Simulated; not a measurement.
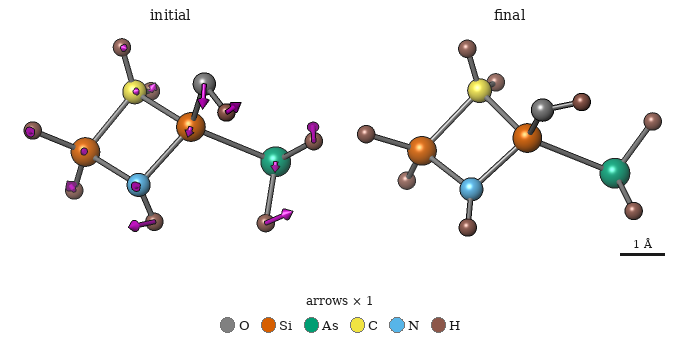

The structure of CH₈AsNOSi₂ before (left) and after (right) a relaxation, at one scale. The purple arrows give the displacements, at their true length.

A ball-and-stick model, seen at a tilt.

The run was meant to prepare an end point of a later path (inversion) calculation, from a guessed geometry; whether the relaxed structure still is that end point isn't judged here.

Method: RHF/def2-SVP. Settings: no spin polarisation; force threshold 0.015 eV/Å; at most 40 steps.

> What changed between the two?

The relaxation stopped without meeting its thresholds, so the last structure isn't shown to be converged. The largest move after the best rigid fit is that of an H atom, 0.93 Å. By element the largest moves are H 0.93 Å, O 0.63 Å, N 0.32 Å, As 0.27 Å, Si 0.27 Å, C 0.17 Å. Some distances before and after: H–O 1.035 → 0.943 Å, N–Si 1.813 → 1.729 Å, C–Si 1.819 → 1.903 Å, As–H 1.580 → 1.513 Å. Among the angles between lasting bonds that change: Si–N–H 106.2° → 131.4°, Si–N–H 107.4° → 131.6°, Si–O–H 102.2° → 120.3°. Among other motions, torsion angles change about O–Si by about 75°, As–Si by about 50°. After 32 accepted moves (38 points after the start) the energy has fallen by 129.8 kJ/mol. Largest force component: 2.9 eV/Å at the start, 0.021 eV/Å at the end. The line search rejected the trial steps at points 5, 9, 12, 24, 32, 34 of the run, counted from 0. The forces were under the threshold at step 21 (counted from 0), but the run went on from there.

Limits of the set-up: Hartree-Fock leaves out electron correlation.

The run behind this (14 atoms in its input) lasted 2 min of wall time on 2 threads of Intel Xeon Platinum 8488C (Sapphire Rapids), with a peak memory of 0.49 GiB. The command was `dft run input.yaml --threads 2 --pin off --max-ram 3072MiB --backend cpu --events-out ev --progress --plain --runs-dir out`. The host was shared, and the program was a development build.
